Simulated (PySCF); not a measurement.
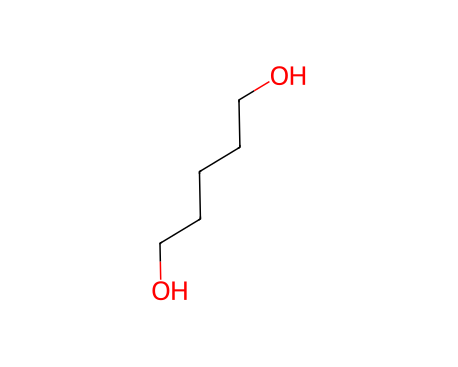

Figure made from data computed with PySCF.

Skeletal drawing of a molecule.

Q: Write the SMILES.

A: OCCCCCO

Q: What is the molecular formula?

A: C5H12O2.

Q: An optimisation with PBE0-D3(BJ)/def2-SVP gave a structure of which point group?

A: C1. Other conformers may differ.

Time and hardware: the PBE0-D3(BJ)/def2-SVP geometry optimisation behind this (19 atoms in its input) took 65 s on one thread (processor not recorded).
